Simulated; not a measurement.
# Molecular dynamics, with input and output: SiH₅ (part 1 of 3)

System: SiH₅, multiplicity 2.
Method: UKS r2SCAN-D4/def2-SVP.

It belongs to a series of runs on one base structure; here: dynamics from the highest image of the converged band. Figures and captions count atoms from 1; the log counts them from 0 in places.

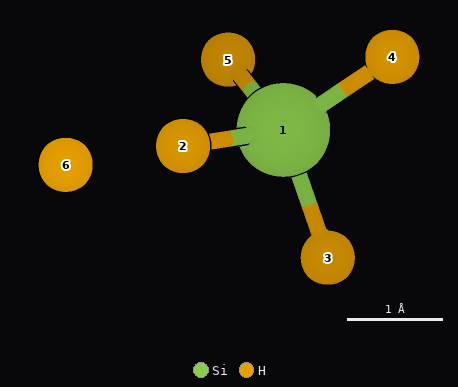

The input geometry (ball-and-stick view, seen at a tilt; atoms are numbered from 1 in the order of the input).

**The input**
```yaml
crystal:
  periodic: [false, false, false]
  atoms:
    - { symbol: Si, position_ang: [0.000293, 0.0, -0.064178] }
    - { symbol: H, position_ang: [0.000151, 0.0, 1.44346] }
    - { symbol: H, position_ang: [1.40893, 0.0, -0.555102] }
    - { symbol: H, position_ang: [-0.703955, 1.219869, -0.555302] }
    - { symbol: H, position_ang: [-0.703955, -1.219869, -0.555302] }
    - { symbol: H, position_ang: [-6.6e-05, 0.0, 3.207825] }
magnetization:
  spin_polarized: true
  initial_magnetization: 1
basis:
  gaussian: { orbitals: def2-SVP }
hamiltonian:
  xc: r2scan
  dispersion: d4
md:
  timestep: 0.5
  n_steps: 200
  ensemble: nve
  temperature: 100.0
  initial_velocities: maxwell_boltzmann
  seed: 3787
```

Run on 1 thread of Arm Neoverse V1, 24 GiB of memory available, shared host.

Command:
```bash
dft run input.yaml --threads 1 --pin off --max-ram 2048MiB --backend cpu --events-out ev --progress --plain --runs-dir out
```

**Output**
```
Engine: dft, aarch64-unknown-linux-gnu
Functional definition: r2SCAN
  parameter k0 = 0.174
  parameter k1 = 0.065
  parameter a1 = 4.9479
  exchange = r2scan_x(k0 = k0, k1 = k1, a1 = a1)
  correlation = r2scan_c
486 factors; their error is unknown
mean field evaluation 1: about -7952.1783 eV, gradient 6.1e0 eV
mean field evaluation 2: about -7952.5121 eV, gradient 2.6e0 eV
mean field evaluation 4: about -7952.5787 eV, gradient 1.0e-1 eV
mean field evaluation 8: about -7952.5427 eV, gradient 1.3e-2 eV
mean field -7952.54271856 eV, -292.2505544802 hartree, gradient 4.8e-5 eV, S^2 0.751724; 0 other end points of the search recorded, 0 dependent functions left out
the calculation of the forces begins
reference -7952.54272931 eV, -292.2505548751 hartree; 10, 9 occupied and 33, 34 virtual orbitals, 486 factors
md step     0: t =     0.00 fs  T =   100.0 K  F+E_penalty+E_count = -7952.55696616 eV  E_kin = 0.051704 eV  conserved = -7952.50526216 eV  (26 SCF iters)
these checks for a lower state are left out or cut short: starts, cluster_reference, orbital_swaps, neighbouring_geometries, increment
486 factors; their error is unknown
mean field evaluation 16: about -7952.5779 eV, gradient 1.7e-1 eV
mean field -7952.54192415 eV, -292.2505252861 hartree, gradient 1.8e-5 eV, S^2 0.751689; 0 other end points of the search recorded, 0 dependent functions left out
the calculation of the forces begins
reference -7952.54193491 eV, -292.2505256816 hartree; 10, 9 occupied and 33, 34 virtual orbitals, 486 factors
md step     1: t =     0.50 fs  T =    98.5 K  F+E_penalty+E_count = -7952.55616085 eV  E_kin = 0.050905 eV  conserved = -7952.50525604 eV  (23 SCF iters)
[... from here on the SCF iterations and repeated set-up lines of each step are left out, up to the last step ...]
md step     2: t =     1.00 fs  T =    94.7 K  F+E_penalty+E_count = -7952.55420336 eV  E_kin = 0.048963 eV  conserved = -7952.50524046 eV  (23 SCF iters)
md step     3: t =     1.50 fs  T =    89.2 K  F+E_penalty+E_count = -7952.55133613 eV  E_kin = 0.046118 eV  conserved = -7952.50521819 eV  (23 SCF iters)
md step     4: t =     2.00 fs  T =    82.6 K  F+E_penalty+E_count = -7952.54790895 eV  E_kin = 0.042716 eV  conserved = -7952.50519330 eV  (24 SCF iters)
md step     5: t =     2.50 fs  T =    75.7 K  F+E_penalty+E_count = -7952.54431972 eV  E_kin = 0.039150 eV  conserved = -7952.50516935 eV  (24 SCF iters)
md step     6: t =     3.00 fs  T =    69.2 K  F+E_penalty+E_count = -7952.54095259 eV  E_kin = 0.035803 eV  conserved = -7952.50514957 eV  (24 SCF iters)
md step     7: t =     3.50 fs  T =    63.8 K  F+E_penalty+E_count = -7952.53812137 eV  E_kin = 0.032984 eV  conserved = -7952.50513706 eV  (25 SCF iters)
md step     8: t =     4.00 fs  T =    59.7 K  F+E_penalty+E_count = -7952.53602467 eV  E_kin = 0.030891 eV  conserved = -7952.50513331 eV  (24 SCF iters)
md step     9: t =     4.50 fs  T =    57.2 K  F+E_penalty+E_count = -7952.53472253 eV  E_kin = 0.029584 eV  conserved = -7952.50513841 eV  (26 SCF iters)
md step    10: t =     5.00 fs  T =    56.1 K  F+E_penalty+E_count = -7952.53413510 eV  E_kin = 0.028984 eV  conserved = -7952.50515102 eV  (25 SCF iters)
md step    11: t =     5.50 fs  T =    55.9 K  F+E_penalty+E_count = -7952.53406321 eV  E_kin = 0.028895 eV  conserved = -7952.50516826 eV  (25 SCF iters)
md step    12: t =     6.00 fs  T =    56.2 K  F+E_penalty+E_count = -7952.53422915 eV  E_kin = 0.029042 eV  conserved = -7952.50518726 eV  (25 SCF iters)
md step    13: t =     6.50 fs  T =    56.3 K  F+E_penalty+E_count = -7952.53432836 eV  E_kin = 0.029124 eV  conserved = -7952.50520478 eV  (24 SCF iters)
md step    14: t =     7.00 fs  T =    55.8 K  F+E_penalty+E_count = -7952.53408612 eV  E_kin = 0.028869 eV  conserved = -7952.50521704 eV  (25 SCF iters)
md step    15: t =     7.50 fs  T =    54.3 K  F+E_penalty+E_count = -7952.53331241 eV  E_kin = 0.028091 eV  conserved = -7952.50522144 eV  (24 SCF iters)
md step    16: t =     8.00 fs  T =    51.7 K  F+E_penalty+E_count = -7952.53194256 eV  E_kin = 0.026726 eV  conserved = -7952.50521661 eV  (25 SCF iters)
md step    17: t =     8.50 fs  T =    48.1 K  F+E_penalty+E_count = -7952.53005765 eV  E_kin = 0.024855 eV  conserved = -7952.50520249 eV  (24 SCF iters)
md step    18: t =     9.00 fs  T =    43.9 K  F+E_penalty+E_count = -7952.52788064 eV  E_kin = 0.022699 eV  conserved = -7952.50518183 eV  (23 SCF iters)
md step    19: t =     9.50 fs  T =    39.8 K  F+E_penalty+E_count = -7952.52574155 eV  E_kin = 0.020584 eV  conserved = -7952.50515781 eV  (23 SCF iters)
md step    20: t =    10.00 fs  T =    36.5 K  F+E_penalty+E_count = -7952.52402240 eV  E_kin = 0.018887 eV  conserved = -7952.50513494 eV  (22 SCF iters)
md step    21: t =    10.50 fs  T =    34.8 K  F+E_penalty+E_count = -7952.52308588 eV  E_kin = 0.017968 eV  conserved = -7952.50511777 eV  (25 SCF iters)
md step    22: t =    11.00 fs  T =    35.0 K  F+E_penalty+E_count = -7952.52320349 eV  E_kin = 0.018093 eV  conserved = -7952.50511000 eV  (23 SCF iters)
md step    23: t =    11.50 fs  T =    37.5 K  F+E_penalty+E_count = -7952.52449785 eV  E_kin = 0.019384 eV  conserved = -7952.50511357 eV  (22 SCF iters)
md step    24: t =    12.00 fs  T =    42.1 K  F+E_penalty+E_count = -7952.52691236 eV  E_kin = 0.021784 eV  conserved = -7952.50512821 eV  (22 SCF iters)
md step    25: t =    12.50 fs  T =    48.5 K  F+E_penalty+E_count = -7952.53021539 eV  E_kin = 0.025064 eV  conserved = -7952.50515150 eV  (23 SCF iters)
md step    26: t =    13.00 fs  T =    55.8 K  F+E_penalty+E_count = -7952.53403856 eV  E_kin = 0.028859 eV  conserved = -7952.50517933 eV  (24 SCF iters)
md step    27: t =    13.50 fs  T =    63.3 K  F+E_penalty+E_count = -7952.53794081 eV  E_kin = 0.032734 eV  conserved = -7952.50520689 eV  (22 SCF iters)
md step    28: t =    14.00 fs  T =    70.1 K  F+E_penalty+E_count = -7952.54148426 eV  E_kin = 0.036255 eV  conserved = -7952.50522959 eV  (23 SCF iters)
md step    29: t =    14.50 fs  T =    75.5 K  F+E_penalty+E_count = -7952.54430629 eV  E_kin = 0.039062 eV  conserved = -7952.50524401 eV  (21 SCF iters)
md step    30: t =    15.00 fs  T =    79.2 K  F+E_penalty+E_count = -7952.54617433 eV  E_kin = 0.040926 eV  conserved = -7952.50524837 eV  (21 SCF iters)
md step    31: t =    15.50 fs  T =    80.8 K  F+E_penalty+E_count = -7952.54701429 eV  E_kin = 0.041772 eV  conserved = -7952.50524277 eV  (23 SCF iters)
md step    32: t =    16.00 fs  T =    80.6 K  F+E_penalty+E_count = -7952.54690990 eV  E_kin = 0.041681 eV  conserved = -7952.50522897 eV  (22 SCF iters)
md step    33: t =    16.50 fs  T =    79.0 K  F+E_penalty+E_count = -7952.54607555 eV  E_kin = 0.040866 eV  conserved = -7952.50520995 eV  (21 SCF iters)
md step    34: t =    17.00 fs  T =    76.6 K  F+E_penalty+E_count = -7952.54481019 eV  E_kin = 0.039620 eV  conserved = -7952.50519011 eV  (22 SCF iters)
md step    35: t =    17.50 fs  T =    74.0 K  F+E_penalty+E_count = -7952.54343716 eV  E_kin = 0.038266 eV  conserved = -7952.50517151 eV  (23 SCF iters)
md step    36: t =    18.00 fs  T =    71.7 K  F+E_penalty+E_count = -7952.54225128 eV  E_kin = 0.037093 eV  conserved = -7952.50515800 eV  (23 SCF iters)
md step    37: t =    18.50 fs  T =    70.2 K  F+E_penalty+E_count = -7952.54146663 eV  E_kin = 0.036315 eV  conserved = -7952.50515171 eV  (23 SCF iters)
md step    38: t =    19.00 fs  T =    69.7 K  F+E_penalty+E_count = -7952.54118383 eV  E_kin = 0.036030 eV  conserved = -7952.50515341 eV  (23 SCF iters)
md step    39: t =    19.50 fs  T =    70.0 K  F+E_penalty+E_count = -7952.54137656 eV  E_kin = 0.036214 eV  conserved = -7952.50516265 eV  (23 SCF iters)
md step    40: t =    20.00 fs  T =    71.0 K  F+E_penalty+E_count = -7952.54189894 eV  E_kin = 0.036721 eV  conserved = -7952.50517775 eV  (23 SCF iters)
md step    41: t =    20.50 fs  T =    72.2 K  F+E_penalty+E_count = -7952.54251242 eV  E_kin = 0.037316 eV  conserved = -7952.50519606 eV  (22 SCF iters)
md step    42: t =    21.00 fs  T =    72.9 K  F+E_penalty+E_count = -7952.54292696 eV  E_kin = 0.037713 eV  conserved = -7952.50521360 eV  (22 SCF iters)
md step    43: t =    21.50 fs  T =    72.8 K  F+E_penalty+E_count = -7952.54285544 eV  E_kin = 0.037627 eV  conserved = -7952.50522861 eV  (22 SCF iters)
md step    44: t =    22.00 fs  T =    71.2 K  F+E_penalty+E_count = -7952.54206186 eV  E_kin = 0.036825 eV  conserved = -7952.50523735 eV  (25 SCF iters)
md step    45: t =    22.50 fs  T =    68.0 K  F+E_penalty+E_count = -7952.54041125 eV  E_kin = 0.035174 eV  conserved = -7952.50523772 eV  (23 SCF iters)
md step    46: t =    23.00 fs  T =    63.2 K  F+E_penalty+E_count = -7952.53790179 eV  E_kin = 0.032673 eV  conserved = -7952.50522889 eV  (22 SCF iters)
md step    47: t =    23.50 fs  T =    57.0 K  F+E_penalty+E_count = -7952.53467745 eV  E_kin = 0.029466 eV  conserved = -7952.50521159 eV  (23 SCF iters)
md step    48: t =    24.00 fs  T =    50.0 K  F+E_penalty+E_count = -7952.53101588 eV  E_kin = 0.025828 eV  conserved = -7952.50518811 eV  (24 SCF iters)
md step    49: t =    24.50 fs  T =    42.8 K  F+E_penalty+E_count = -7952.52729134 eV  E_kin = 0.022129 eV  conserved = -7952.50516212 eV  (23 SCF iters)
md step    50: t =    25.00 fs  T =    36.3 K  F+E_penalty+E_count = -7952.52391697 eV  E_kin = 0.018779 eV  conserved = -7952.50513794 eV  (23 SCF iters)
md step    51: t =    25.50 fs  T =    31.2 K  F+E_penalty+E_count = -7952.52127590 eV  E_kin = 0.016156 eV  conserved = -7952.50511987 eV  (23 SCF iters)
md step    52: t =    26.00 fs  T =    28.1 K  F+E_penalty+E_count = -7952.51965427 eV  E_kin = 0.014543 eV  conserved = -7952.50511115 eV  (23 SCF iters)
md step    53: t =    26.50 fs  T =    27.2 K  F+E_penalty+E_count = -7952.51919014 eV  E_kin = 0.014077 eV  conserved = -7952.50511331 eV  (22 SCF iters)
md step    54: t =    27.00 fs  T =    28.5 K  F+E_penalty+E_count = -7952.51984971 eV  E_kin = 0.014724 eV  conserved = -7952.50512576 eV  (23 SCF iters)
md step    55: t =    27.50 fs  T =    31.5 K  F+E_penalty+E_count = -7952.52143661 eV  E_kin = 0.016291 eV  conserved = -7952.50514594 eV  (22 SCF iters)
md step    56: t =    28.00 fs  T =    35.7 K  F+E_penalty+E_count = -7952.52363206 eV  E_kin = 0.018462 eV  conserved = -7952.50516987 eV  (23 SCF iters)
md step    57: t =    28.50 fs  T =    40.4 K  F+E_penalty+E_count = -7952.52605724 eV  E_kin = 0.020864 eV  conserved = -7952.50519303 eV  (23 SCF iters)
md step    58: t =    29.00 fs  T =    44.7 K  F+E_penalty+E_count = -7952.52834416 eV  E_kin = 0.023133 eV  conserved = -7952.50521131 eV  (21 SCF iters)
md step    59: t =    29.50 fs  T =    48.3 K  F+E_penalty+E_count = -7952.53020061 eV  E_kin = 0.024979 eV  conserved = -7952.50522178 eV  (22 SCF iters)
md step    60: t =    30.00 fs  T =    50.7 K  F+E_penalty+E_count = -7952.53145691 eV  E_kin = 0.026234 eV  conserved = -7952.50522314 eV  (23 SCF iters)
md step    61: t =    30.50 fs  T =    52.0 K  F+E_penalty+E_count = -7952.53208691 eV  E_kin = 0.026871 eV  conserved = -7952.50521584 eV  (21 SCF iters)
md step    62: t =    31.00 fs  T =    52.2 K  F+E_penalty+E_count = -7952.53220151 eV  E_kin = 0.027000 eV  conserved = -7952.50520186 eV  (21 SCF iters)
md step    63: t =    31.50 fs  T =    51.9 K  F+E_penalty+E_count = -7952.53201836 eV  E_kin = 0.026834 eV  conserved = -7952.50518463 eV  (22 SCF iters)
md step    64: t =    32.00 fs  T =    51.5 K  F+E_penalty+E_count = -7952.53181301 eV  E_kin = 0.026646 eV  conserved = -7952.50516727 eV  (22 SCF iters)
md step    65: t =    32.50 fs  T =    51.7 K  F+E_penalty+E_count = -7952.53186413 eV  E_kin = 0.026711 eV  conserved = -7952.50515279 eV  (22 SCF iters)
md step    66: t =    33.00 fs  T =    52.7 K  F+E_penalty+E_count = -7952.53240055 eV  E_kin = 0.027256 eV  conserved = -7952.50514429 eV  (22 SCF iters)
md step    67: t =    33.50 fs  T =    55.0 K  F+E_penalty+E_count = -7952.53355660 eV  E_kin = 0.028413 eV  conserved = -7952.50514345 eV  (24 SCF iters)
md step    68: t =    34.00 fs  T =    58.4 K  F+E_penalty+E_count = -7952.53534581 eV  E_kin = 0.030195 eV  conserved = -7952.50515068 eV  (21 SCF iters)
md step    69: t =    34.50 fs  T =    62.8 K  F+E_penalty+E_count = -7952.53765432 eV  E_kin = 0.032489 eV  conserved = -7952.50516507 eV  (21 SCF iters)
md step    70: t =    35.00 fs  T =    67.8 K  F+E_penalty+E_count = -7952.54025495 eV  E_kin = 0.035070 eV  conserved = -7952.50518462 eV  (22 SCF iters)
md step    71: t =    35.50 fs  T =    72.8 K  F+E_penalty+E_count = -7952.54283860 eV  E_kin = 0.037633 eV  conserved = -7952.50520570 eV  (22 SCF iters)
md step    72: t =    36.00 fs  T =    77.0 K  F+E_penalty+E_count = -7952.54506300 eV  E_kin = 0.039836 eV  conserved = -7952.50522651 eV  (22 SCF iters)
md step    73: t =    36.50 fs  T =    80.0 K  F+E_penalty+E_count = -7952.54660096 eV  E_kin = 0.041358 eV  conserved = -7952.50524297 eV  (22 SCF iters)
md step    74: t =    37.00 fs  T =    81.1 K  F+E_penalty+E_count = -7952.54719575 eV  E_kin = 0.041943 eV  conserved = -7952.50525229 eV  (22 SCF iters)
md step    75: t =    37.50 fs  T =    80.2 K  F+E_penalty+E_count = -7952.54670482 eV  E_kin = 0.041452 eV  conserved = -7952.50525261 eV  (21 SCF iters)
md step    76: t =    38.00 fs  T =    77.1 K  F+E_penalty+E_count = -7952.54512878 eV  E_kin = 0.039885 eV  conserved = -7952.50524341 eV  (23 SCF iters)
md step    77: t =    38.50 fs  T =    72.3 K  F+E_penalty+E_count = -7952.54261874 eV  E_kin = 0.037393 eV  conserved = -7952.50522575 eV  (20 SCF iters)
md step    78: t =    39.00 fs  T =    66.3 K  F+E_penalty+E_count = -7952.53945876 eV  E_kin = 0.034257 eV  conserved = -7952.50520225 eV  (21 SCF iters)
md step    79: t =    39.50 fs  T =    59.7 K  F+E_penalty+E_count = -7952.53602409 eV  E_kin = 0.030847 eV  conserved = -7952.50517716 eV  (22 SCF iters)
md step    80: t =    40.00 fs  T =    53.3 K  F+E_penalty+E_count = -7952.53271861 eV  E_kin = 0.027564 eV  conserved = -7952.50515412 eV  (23 SCF iters)
md step    81: t =    40.50 fs  T =    47.9 K  F+E_penalty+E_count = -7952.52990764 eV  E_kin = 0.024770 eV  conserved = -7952.50513762 eV  (23 SCF iters)
md step    82: t =    41.00 fs  T =    43.9 K  F+E_penalty+E_count = -7952.52785193 eV  E_kin = 0.022721 eV  conserved = -7952.50513057 eV  (23 SCF iters)
md step    83: t =    41.50 fs  T =    41.6 K  F+E_penalty+E_count = -7952.52666239 eV  E_kin = 0.021529 eV  conserved = -7952.50513363 eV  (22 SCF iters)
md step    84: t =    42.00 fs  T =    40.9 K  F+E_penalty+E_count = -7952.52628571 eV  E_kin = 0.021139 eV  conserved = -7952.50514641 eV  (23 SCF iters)
md step    85: t =    42.50 fs  T =    41.3 K  F+E_penalty+E_count = -7952.52651996 eV  E_kin = 0.021354 eV  conserved = -7952.50516552 eV  (22 SCF iters)
md step    86: t =    43.00 fs  T =    42.3 K  F+E_penalty+E_count = -7952.52706335 eV  E_kin = 0.021877 eV  conserved = -7952.50518672 eV  (23 SCF iters)
md step    87: t =    43.50 fs  T =    43.3 K  F+E_penalty+E_count = -7952.52758045 eV  E_kin = 0.022375 eV  conserved = -7952.50520550 eV  (23 SCF iters)
md step    88: t =    44.00 fs  T =    43.6 K  F+E_penalty+E_count = -7952.52777298 eV  E_kin = 0.022555 eV  conserved = -7952.50521804 eV  (22 SCF iters)
md step    89: t =    44.50 fs  T =    43.0 K  F+E_penalty+E_count = -7952.52744026 eV  E_kin = 0.022218 eV  conserved = -7952.50522191 eV  (25 SCF iters)
md step    90: t =    45.00 fs  T =    41.2 K  F+E_penalty+E_count = -7952.52651778 eV  E_kin = 0.021301 eV  conserved = -7952.50521648 eV  (21 SCF iters)
md step    91: t =    45.50 fs  T =    38.5 K  F+E_penalty+E_count = -7952.52508770 eV  E_kin = 0.019885 eV  conserved = -7952.50520291 eV  (22 SCF iters)
md step    92: t =    46.00 fs  T =    35.2 K  F+E_penalty+E_count = -7952.52336128 eV  E_kin = 0.018177 eV  conserved = -7952.50518380 eV  (22 SCF iters)
md step    93: t =    46.50 fs  T =    31.9 K  F+E_penalty+E_count = -7952.52163825 eV  E_kin = 0.016476 eV  conserved = -7952.50516264 eV  (22 SCF iters)
md step    94: t =    47.00 fs  T =    29.2 K  F+E_penalty+E_count = -7952.52025199 eV  E_kin = 0.015108 eV  conserved = -7952.50514356 eV  (22 SCF iters)
md step    95: t =    47.50 fs  T =    27.8 K  F+E_penalty+E_count = -7952.51950910 eV  E_kin = 0.014380 eV  conserved = -7952.50512957 eV  (22 SCF iters)
md step    96: t =    48.00 fs  T =    28.1 K  F+E_penalty+E_count = -7952.51963649 eV  E_kin = 0.014514 eV  conserved = -7952.50512272 eV  (19 SCF iters)
md step    97: t =    48.50 fs  T =    30.2 K  F+E_penalty+E_count = -7952.52074282 eV  E_kin = 0.015618 eV  conserved = -7952.50512464 eV  (18 SCF iters)
md step    98: t =    49.00 fs  T =    34.2 K  F+E_penalty+E_count = -7952.52279768 eV  E_kin = 0.017663 eV  conserved = -7952.50513517 eV  (19 SCF iters)
md step    99: t =    49.50 fs  T =    39.6 K  F+E_penalty+E_count = -7952.52563417 eV  E_kin = 0.020481 eV  conserved = -7952.50515284 eV  (22 SCF iters)
md step   100: t =    50.00 fs  T =    46.0 K  F+E_penalty+E_count = -7952.52897176 eV  E_kin = 0.023797 eV  conserved = -7952.50517474 eV  (23 SCF iters)
md step   101: t =    50.50 fs  T =    52.7 K  F+E_penalty+E_count = -7952.53245750 eV  E_kin = 0.027259 eV  conserved = -7952.50519809 eV  (22 SCF iters)
md step   102: t =    51.00 fs  T =    59.0 K  F+E_penalty+E_count = -7952.53571619 eV  E_kin = 0.030496 eV  conserved = -7952.50521981 eV  (21 SCF iters)
md step   103: t =    51.50 fs  T =    64.1 K  F+E_penalty+E_count = -7952.53840444 eV  E_kin = 0.033168 eV  conserved = -7952.50523633 eV  (21 SCF iters)
md step   104: t =    52.00 fs  T =    67.7 K  F+E_penalty+E_count = -7952.54026251 eV  E_kin = 0.035017 eV  conserved = -7952.50524516 eV  (22 SCF iters)
md step   105: t =    52.50 fs  T =    69.4 K  F+E_penalty+E_count = -7952.54115334 eV  E_kin = 0.035908 eV  conserved = -7952.50524492 eV  (23 SCF iters)
md step   106: t =    53.00 fs  T =    69.3 K  F+E_penalty+E_count = -7952.54108386 eV  E_kin = 0.035848 eV  conserved = -7952.50523566 eV  (22 SCF iters)
md step   107: t =    53.50 fs  T =    67.7 K  F+E_penalty+E_count = -7952.54020364 eV  E_kin = 0.034985 eV  conserved = -7952.50521897 eV  (22 SCF iters)
md step   108: t =    54.00 fs  T =    64.9 K  F+E_penalty+E_count = -7952.53877910 eV  E_kin = 0.033581 eV  conserved = -7952.50519784 eV  (23 SCF iters)
```

Time and hardware: the r2SCAN-D4/def2-SVP dynamics run behind this (6 atoms in its input) needed 6 min of wall time on one thread of Arm Neoverse V1. The machine was shared, and the program was a development build.
